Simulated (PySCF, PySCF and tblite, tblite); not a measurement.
# dimethyl-n-propylamine (C5H13N): a scan of pyramidal angle, part 4 of 4

PySCF and tblite. Atoms count from 0.

## 17. Couplings, coordinate held at -22.9: B3LYP/pcJ-1+6-31G*

Job settings and geometry (Å):

```
{"job": {"kind": "j", "xc": "B3LYP", "basis": {"default": "6-31G*", "H": "pcJ-1", "N": "pcJ-1"}, "nuclei": ["H", "N"], "every": 2, "pop": false}, "charge": 0, "multiplicity": 1}
C      1.830101     0.992904    -0.138462
C      1.465159    -0.486436    -0.118977
C      0.222620    -0.842100    -0.958838
N     -1.070576    -0.411323    -0.484583
C     -1.469551     0.948577    -0.740396
C     -1.452306    -0.885028     0.820401
H      2.787363     1.149904     0.355188
H      1.910243     1.354516    -1.161565
H      1.084548     1.589689     0.379246
H      1.308910    -0.811064     0.911493
H      2.302505    -1.062687    -0.520250
H      0.350108    -0.446134    -1.969980
H      0.176378    -1.935277    -1.034718
H     -1.108925     1.256336    -1.719390
H     -2.561182     0.995547    -0.743376
H     -1.106814     1.669460     0.008577
H     -2.534914    -0.795605     0.924190
H     -0.985594    -0.324417     1.647059
H     -1.178828    -1.934682     0.914414
```

The log of the run:

```text
coarse grid: 14552 points
cycle   1  E = -253.0871487587  dE =  3.703e-01  |g| = 4.711e-01  |ddm| = 3.285e+00
cycle   2  E = -253.0615751588  dE =  2.557e-02  |g| = 5.720e-01  |ddm| = 1.098e+00
cycle   3  E = -253.1483945477  dE = -8.682e-02  |g| = 6.410e-02  |ddm| = 6.194e-01
cycle   4  E = -253.1490157023  dE = -6.212e-04  |g| = 3.105e-02  |ddm| = 6.877e-02
cycle   5  E = -253.1491951759  dE = -1.795e-04  |g| = 7.415e-03  |ddm| = 2.840e-02
cycle   6  E = -253.1492061732  dE = -1.100e-05  |g| = 1.192e-03  |ddm| = 7.961e-03
cycle   7  E = -253.1492065164  dE = -3.432e-07  |g| = 3.302e-04  |ddm| = 1.414e-03
final grid: 136872 points
cycle   8  E = -253.1166135107  dE = -5.661e-05  |g| = 7.773e-03  |ddm| = 2.604e-02
cycle   9  E = -253.1166062627  dE =  7.248e-06  |g| = 9.314e-03  |ddm| = 1.540e-02
cycle  10  E = -253.1166293450  dE = -2.308e-05  |g| = 6.246e-04  |ddm| = 8.864e-03
cycle  11  E = -253.1166294022  dE = -5.718e-08  |g| = 3.347e-04  |ddm| = 7.279e-04
cycle  12  E = -253.1166294229  dE = -2.069e-08  |g| = 5.733e-05  |ddm| = 2.717e-04
cycle  13  E = -253.1166294236  dE = -6.805e-10  |g| = 1.300e-05  |ddm| = 7.097e-05
converged SCF energy = -253.1166294236

Indirect spin-spin couplings (Hz)
  i      j    bonds     total        FC       PSO       DSO        SD
  3 N    9 H    3     -1.130    -1.112    -0.016    -0.028     0.025
  3 N   10 H    3     -3.407    -3.532    -0.010     0.153    -0.018
  3 N   11 H    2     -1.287    -1.201    -0.077    -0.014     0.005
  3 N   12 H    2     -2.760    -2.738    -0.029    -0.019     0.026
  3 N   13 H    2     -0.542    -0.396    -0.157     0.022    -0.011
  3 N   14 H    2     -2.844    -2.765    -0.116     0.019     0.016
  3 N   15 H    2      0.234     0.372    -0.209     0.058     0.013
  3 N   16 H    2     -2.485    -2.386    -0.130     0.023     0.007
  3 N   17 H    2      0.160     0.325    -0.236     0.058     0.013
  3 N   18 H    2     -0.813    -0.667    -0.160     0.022    -0.007
  6 H    7 H    2    -14.039   -13.514     2.118    -2.643         -
  6 H    8 H    2    -14.356   -13.870     2.057    -2.544         -
  6 H    9 H    3      2.245     2.431     0.372    -0.558         -
  6 H   10 H    3      5.923     6.006     0.201    -0.284         -
  6 H   11 H    4     -0.711    -0.277     0.926    -1.360         -
  6 H   12 H    4      1.406     1.856     1.151    -1.601         -
  6 H   13 H    6     -0.200     0.076     0.624    -0.900         -
  6 H   14 H    6      0.419     0.768     0.900    -1.248         -
  6 H   15 H    6      0.314     0.487     0.347    -0.520         -
  6 H   16 H    6     -0.292     0.008     0.798    -1.098         -
  6 H   18 H    6     -0.245    -0.008     0.611    -0.847         -
  7 H    8 H    2    -13.202   -12.726     1.955    -2.431         -
  7 H    9 H    3     13.978    14.905     1.840    -2.767         -
  7 H   10 H    3      2.573     2.769     0.453    -0.649         -
  7 H   11 H    4      0.151    -0.310    -1.203     1.663         -
  7 H   12 H    4     -0.528    -0.095     0.912    -1.344         -
  7 H   13 H    6      0.430     0.105    -0.899     1.225         -
  7 H   14 H    6     -0.198     0.068     0.659    -0.925         -
  7 H   16 H    6     -0.216     0.063     0.838    -1.118         -
  7 H   17 H    6     -0.210     0.017     0.477    -0.704         -
  7 H   18 H    6     -0.249     0.040     0.811    -1.101         -
  8 H    9 H    3      5.364     5.429     0.080    -0.145         -
  8 H   10 H    3     15.449    16.381     1.843    -2.775         -
  8 H   11 H    4     -0.461    -0.258     0.318    -0.521         -
  8 H   12 H    4     -1.042    -0.522     1.147    -1.667         -
  8 H   13 H    6      0.263     0.101    -0.492     0.654         -
  8 H   14 H    6      0.216     0.403     0.460    -0.647         -
  8 H   15 H    6      0.536    -0.333    -2.335     3.204         -
  8 H   16 H    6     -0.158    -0.014     0.405    -0.548         -
  8 H   17 H    6      0.346    -0.013    -1.100     1.459         -
  8 H   18 H    6     -0.166     0.012     0.448    -0.625         -
  9 H   10 H    2    -14.485   -14.178     1.762    -2.069         -
  9 H   11 H    3     11.751    12.660     1.744    -2.653         -
  9 H   12 H    3      2.321     2.440     0.207    -0.326         -
  9 H   13 H    5     -0.353    -0.017     0.838    -1.174         -
  9 H   14 H    5     -0.234     0.065     0.940    -1.239         -
  9 H   16 H    5     -0.429    -0.137     0.723    -1.014         -
  9 H   17 H    5      0.365    -0.217    -1.664     2.246         -
  9 H   18 H    5      0.356    -0.006    -1.011     1.373         -
 10 H   11 H    3      1.583     1.685     0.259    -0.361         -
 10 H   12 H    3      4.319     4.212    -0.158     0.264         -
 10 H   13 H    5     -0.261     0.015     0.657    -0.934         -
 10 H   14 H    5      0.161     0.557     1.127    -1.523         -
 10 H   15 H    5     -0.422    -0.047     0.835    -1.210         -
 10 H   16 H    5     -0.549    -0.141     1.100    -1.509         -
 10 H   17 H    5     -0.452    -0.163     0.688    -0.976         -
 10 H   18 H    5     -0.186    -0.030     0.355    -0.511         -
 11 H   12 H    2    -15.440   -15.003     1.388    -1.825         -
 11 H   13 H    4      0.263    -0.368    -1.693     2.325         -
 11 H   14 H    4      0.414     0.748     0.946    -1.280         -
 11 H   15 H    4     -0.249     0.012     0.599    -0.860         -
 11 H   16 H    4      0.266     0.633     1.517    -1.884         -
 11 H   17 H    4     -0.451     0.019     1.353    -1.822         -
 11 H   18 H    4      0.194     0.640     1.241    -1.687         -
 12 H   13 H    4      0.395     0.760     1.051    -1.417         -
 12 H   14 H    4     -0.399    -0.076     1.371    -1.693         -
 12 H   15 H    4     -0.151     0.329     1.483    -1.962         -
 12 H   16 H    4      0.313     0.648     1.000    -1.335         -
 12 H   18 H    4      0.210    -0.269    -1.344     1.823         -
 13 H   14 H    2    -14.950   -14.301     1.750    -2.400         -
 13 H   15 H    2    -11.841   -11.272     1.654    -2.223         -
 13 H   16 H    4      0.230     0.697     1.293    -1.759         -
 13 H   17 H    4     -0.867    -0.401     1.239    -1.705         -
 13 H   18 H    4      2.551     2.963     1.611    -2.023         -
 14 H   15 H    2    -10.499    -9.970     1.698    -2.226         -
 14 H   16 H    4      0.164    -0.188    -1.063     1.414         -
 14 H   17 H    4      0.759     1.007     0.600    -0.848         -
 14 H   18 H    4      0.166     0.600     1.240    -1.674         -
 15 H   16 H    4      0.975     1.120     0.312    -0.457         -
 15 H   17 H    4      1.171     0.865    -0.949     1.255         -
 15 H   18 H    4     -0.914    -0.432     1.294    -1.776         -
 16 H   17 H    2    -10.964   -10.417     1.712    -2.259         -
 16 H   18 H    2    -14.915   -14.251     1.766    -2.430         -
 17 H   18 H    2    -11.184   -10.605     1.682    -2.260         -
```

Wall time 43 s (1 thread of Intel Xeon Platinum 8488C, shared host); peak memory 0.93 GiB.

This run: HOMO -5.34 eV, LUMO 1.15 eV; dipole 0.48 D.

## 18. Couplings, coordinate held at 23.8: B3LYP/pcJ-1+6-31G*

Job settings and geometry (Å):

```
{"job": {"kind": "j", "xc": "B3LYP", "basis": {"default": "6-31G*", "H": "pcJ-1", "N": "pcJ-1"}, "nuclei": ["H", "N"], "every": 2, "pop": false}, "charge": 0, "multiplicity": 1}
C      2.099619     0.679378     0.052139
C      1.531112    -0.684689    -0.315166
C      0.158654    -0.561236    -0.981988
N     -0.793239     0.152858    -0.162965
C     -1.812463     0.877218    -0.874598
C     -1.252454    -0.536781     1.013676
H      3.039148     0.572533     0.589668
H      2.277573     1.269121    -0.844317
H      1.392121     1.214047     0.679623
H      1.455972    -1.305595     0.578625
H      2.201812    -1.193409    -1.010913
H      0.277134     0.000535    -1.911679
H     -0.205210    -1.572773    -1.247000
H     -1.344021     1.512626    -1.625238
H     -2.545959     0.225031    -1.380175
H     -2.351375     1.512997    -0.172537
H     -1.857959    -1.431052     0.782781
H     -1.860042     0.142766     1.609818
H     -0.399377    -0.846117     1.613776
```

The log of the run:

```text
coarse grid: 14552 points
cycle   1  E = -253.0905247443  dE =  3.787e-01  |g| = 4.750e-01  |ddm| = 3.282e+00
cycle   2  E = -253.0587955886  dE =  3.173e-02  |g| = 5.953e-01  |ddm| = 1.127e+00
cycle   3  E = -253.1525632246  dE = -9.377e-02  |g| = 6.987e-02  |ddm| = 6.712e-01
cycle   4  E = -253.1532952946  dE = -7.321e-04  |g| = 3.536e-02  |ddm| = 7.889e-02
cycle   5  E = -253.1535378347  dE = -2.425e-04  |g| = 4.774e-03  |ddm| = 2.884e-02
cycle   6  E = -253.1535421016  dE = -4.267e-06  |g| = 1.526e-03  |ddm| = 5.027e-03
final grid: 136872 points
cycle   7  E = -253.1200298525  dE = -5.125e-05  |g| = 7.921e-03  |ddm| = 2.409e-02
cycle   8  E = -253.1200213240  dE =  8.529e-06  |g| = 9.661e-03  |ddm| = 1.601e-02
cycle   9  E = -253.1200462418  dE = -2.492e-05  |g| = 6.787e-04  |ddm| = 9.489e-03
cycle  10  E = -253.1200463163  dE = -7.453e-08  |g| = 3.371e-04  |ddm| = 8.357e-04
cycle  11  E = -253.1200463377  dE = -2.139e-08  |g| = 5.538e-05  |ddm| = 2.616e-04
cycle  12  E = -253.1200463384  dE = -6.279e-10  |g| = 1.641e-05  |ddm| = 5.976e-05
converged SCF energy = -253.1200463384

Indirect spin-spin couplings (Hz)
  i      j    bonds     total        FC       PSO       DSO        SD
  3 N    7 H    4      0.166     0.151     0.015    -0.007     0.007
  3 N    9 H    3     -0.834    -0.763    -0.057    -0.032     0.018
  3 N   10 H    3     -5.701    -5.801    -0.044     0.153    -0.009
  3 N   11 H    2     -0.485    -0.370    -0.098    -0.015    -0.002
  3 N   12 H    2      0.458     0.559    -0.141     0.031     0.009
  3 N   13 H    2     -1.492    -1.390    -0.121     0.020    -0.001
  3 N   14 H    2      0.205     0.344    -0.220     0.066     0.016
  3 N   15 H    2     -1.624    -1.507    -0.140     0.023     0.000
  3 N   16 H    2      0.359     0.515    -0.223     0.059     0.008
  3 N   17 H    2     -1.118    -0.992    -0.145     0.021    -0.001
  3 N   18 H    2     -1.612    -1.508    -0.116     0.010     0.002
  6 H    7 H    2    -13.513   -12.973     2.151    -2.690         -
  6 H    8 H    2    -13.445   -12.899     2.072    -2.617         -
  6 H    9 H    3      4.219     4.308     0.197    -0.287         -
  6 H   10 H    3      2.766     2.987     0.453    -0.674         -
  6 H   11 H    4     -0.729    -0.262     1.033    -1.501         -
  6 H   12 H    4      0.863     1.329     1.213    -1.678         -
  6 H   13 H    6     -0.235    -0.003     0.598    -0.830         -
  6 H   14 H    6     -0.267     0.035     0.886    -1.189         -
  6 H   15 H    6     -0.152     0.084     0.674    -0.910         -
  6 H   16 H    6     -0.245     0.041     0.783    -1.069         -
  6 H   17 H    6     -0.232    -0.006     0.581    -0.807         -
  7 H    8 H    2    -13.866   -13.365     1.925    -2.425         -
  7 H    9 H    3     14.029    14.970     1.858    -2.799         -
  7 H   10 H    3      4.881     4.996     0.265    -0.379         -
  7 H   12 H    4     -0.657    -0.207     1.023    -1.473         -
  7 H   13 H    6      0.198     0.019    -0.495     0.674         -
  7 H   14 H    6     -0.181     0.012     0.616    -0.809         -
  7 H   16 H    6     -0.284     0.018     0.934    -1.235         -
  7 H   17 H    6     -0.204     0.031     0.701    -0.935         -
  7 H   18 H    6     -0.275    -0.012     0.621    -0.884         -
  8 H    9 H    3      3.091     3.260     0.288    -0.457         -
  8 H   10 H    3     14.487    15.429     1.870    -2.811         -
  8 H   11 H    4     -0.442    -0.282     0.252    -0.412         -
  8 H   12 H    4     -1.085    -0.596     1.166    -1.655         -
  8 H   14 H    6     -0.197    -0.009     0.803    -0.991         -
  8 H   15 H    6      0.154     0.064    -0.124     0.215         -
  8 H   16 H    6     -0.200     0.006     0.742    -0.949         -
  8 H   18 H    6      0.409     0.035    -1.075     1.449         -
  9 H   10 H    2    -14.212   -13.892     1.784    -2.104         -
  9 H   11 H    3     13.016    13.946     1.751    -2.681         -
  9 H   12 H    3      3.934     3.987     0.067    -0.119         -
  9 H   13 H    5     -0.299     0.003     0.957    -1.258         -
  9 H   14 H    5     -0.225     0.025     0.855    -1.104         -
  9 H   15 H    5     -0.257    -0.026     0.893    -1.125         -
  9 H   17 H    5     -0.311    -0.090     0.553    -0.773         -
  9 H   18 H    5      0.294    -0.565    -2.343     3.202         -
 10 H   11 H    3      3.817     3.830     0.055    -0.069         -
 10 H   12 H    3      2.269     2.291     0.077    -0.099         -
 10 H   13 H    5     -0.187     0.024     0.574    -0.785         -
 10 H   14 H    5     -0.274    -0.019     0.774    -1.029         -
 10 H   16 H    5     -0.381    -0.100     0.727    -1.009         -
 10 H   17 H    5     -0.511    -0.092     1.131    -1.551         -
 10 H   18 H    5     -0.431    -0.170     0.604    -0.865         -
 11 H   12 H    2    -12.867   -12.485     1.365    -1.746         -
 11 H   13 H    4      0.215    -0.399    -1.668     2.282         -
 11 H   15 H    4      0.489     0.921     1.160    -1.592         -
 11 H   16 H    4     -0.775    -0.378     1.176    -1.573         -
 11 H   17 H    4      1.258     1.645     1.581    -1.968         -
 11 H   18 H    4     -0.475     0.024     1.375    -1.873         -
 12 H   13 H    4     -0.272     0.022     0.792    -1.086         -
 12 H   14 H    4      0.683     0.596    -0.309     0.395         -
 12 H   15 H    4     -0.607    -0.161     1.389    -1.836         -
 12 H   16 H    4      1.106     0.792    -0.876     1.189         -
 12 H   17 H    4     -0.962    -0.506     1.316    -1.771         -
 12 H   18 H    4      0.628     0.717     0.139    -0.227         -
 13 H   14 H    2    -10.885   -10.285     1.766    -2.366         -
 13 H   15 H    2    -14.976   -14.312     1.776    -2.439         -
 13 H   16 H    4     -1.001    -0.518     1.390    -1.873         -
 13 H   17 H    4      0.592     1.028     1.180    -1.616         -
 13 H   18 H    4      1.247     1.636     1.543    -1.931         -
 14 H   15 H    2    -11.116   -10.520     1.771    -2.367         -
 14 H   16 H    4      0.979     0.851    -0.481     0.610         -
 14 H   18 H    4     -1.046    -0.563     1.382    -1.864         -
 15 H   17 H    4      0.192    -0.301    -1.382     1.875         -
 15 H   18 H    4      0.504     0.911     1.116    -1.523         -
 16 H   17 H    2    -11.577   -10.987     1.743    -2.332         -
 16 H   18 H    2    -10.867   -10.307     1.685    -2.245         -
 17 H   18 H    2    -15.172   -14.556     1.705    -2.321         -
```

It took 42 s on 1 thread of Intel Xeon Platinum 8488C, shared host; peak memory 0.93 GiB.

Key values: HOMO -5.46 eV, LUMO 1.24 eV; dipole 0.36 D.

## 19. The scan in numbers

Job settings and geometry (Å):

```
{"job": {"smiles": "CCCN(C)C", "charge": 0, "mult": 1, "motion": "pyramidal angle", "what": "nitrogen", "atoms": [3], "drives": [{"terms": [["t", [5, 2, 4, 3], 0.3333333333333333], ["t", [2, 4, 5, 3], 0.3333333333333333], ["t", [4, 5, 2, 3], 0.3333333333333333]], "values": [-1.3, -1, -0.7, -0.35, 0, 0.35, 0.7, 1, 1.3], "scaled": true}], "study": "scan", "seed": 366, "jobs": [{"kind": "nmr", "xc": "PBE0", "basis": "pcSseg-1", "solvent": "chloroform", "every": 1, "bad": "SCF threshold far too loose", "scf": {"conv": 0.001, "max_cycle": 60}}, {"kind": "j", "xc": "B3LYP", "basis": {"default": "6-31G*", "H": "pcJ-1", "N": "pcJ-1"}, "nuclei": ["H", "N"], "every": 2}], "xc": "PBE0", "basis": "pcSseg-1", "kind": "scan"}, "charge": 0, "multiplicity": 1}
C      2.169179     0.653101     0.049473
C      1.524063    -0.681274    -0.300537
C      0.154039    -0.483944    -0.950550
N     -0.757673     0.273702    -0.108061
C     -1.849051     0.835861    -0.874439
C     -1.259940    -0.508586     1.001125
H      3.121539     0.499765     0.551697
H      2.342783     1.238258    -0.850662
H      1.510331     1.218045     0.702658
H      1.429729    -1.289674     0.600058
H      2.157865    -1.230041    -1.000928
H      0.295285     0.083526    -1.874232
H     -0.271144    -1.468223    -1.221947
H     -1.447906     1.482843    -1.653438
H     -2.482100     0.067184    -1.347223
H     -2.473082     1.437530    -0.214526
H     -1.837387    -1.388567     0.671349
H     -1.905526     0.118703     1.614605
H     -0.430809    -0.848959     1.616986
```

The log of the run:

```text
coordinate    xTB      DFT (kcal/mol)
   -37.30    4.087    5.612
   -30.70    2.043    3.230
   -22.90    1.840    2.932
   -12.20    3.591    4.387
    -0.30    5.249    6.055
    12.40    3.985    4.586
    23.80    1.254    1.235
    31.90    0.000    0.000
    38.40    1.516    1.416
```

Shieldings (ppm) of atoms that vary much, hydrogens weighed ten times:

```csv
coordinate (°),DFT energy (kcal/mol),N3,C1,H16,H12,H14
-37.3,5.61,228.7,174.1,29.38,28.67,29.38
-30.7,3.23,232.6,165.4,29.18,28.60,29.12
-22.9,2.93,244.8,162.5,29.15,28.51,28.99
-12.2,4.39,258.2,159.4,29.12,28.44,28.91
-0.3,6.05,267.4,156.5,29.06,28.45,28.90
12.4,4.59,262.3,159.9,29.21,28.82,28.87
23.8,1.24,245.8,162.7,29.93,29.24,29.25
31.9,0.00,234.2,162.7,30.34,29.63,29.69
38.4,1.42,226.9,162.8,30.67,29.98,30.05
```

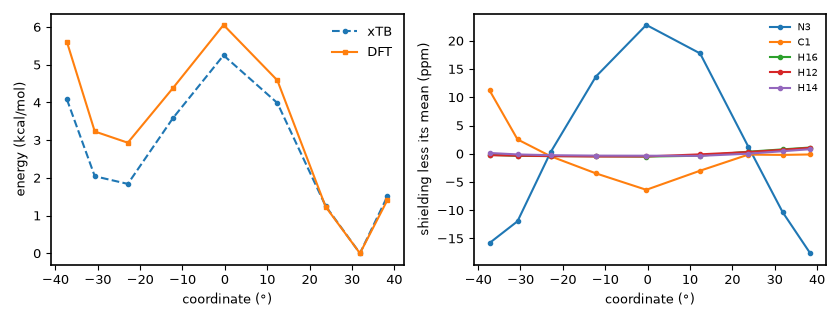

Energy and shieldings along the coordinate.

Couplings (Hz) that vary most:

```csv
coordinate (°),H10–H12,H9–H11,H13–H15,N3–H10,H17–H18,H13–H14
-37.3,10.8,6.9,-10.5,-1.5,-11.1,-14.9
-22.9,4.3,11.8,-11.8,-3.4,-11.2,-14.9
-0.3,2.4,11.9,-13.8,-5.6,-13.4,-14.5
23.8,2.3,13.0,-15.0,-5.7,-15.2,-10.9
38.4,2.5,13.0,-14.5,-4.9,-14.7,-11.0
```

## 20. What came out

What follows sums up all 4 parts.

| quantity | value |
| --- | --- |
| xTB energy range | 5.25 kcal/mol |

A DFT level was unsound on purpose, so the values from it are not to be used.
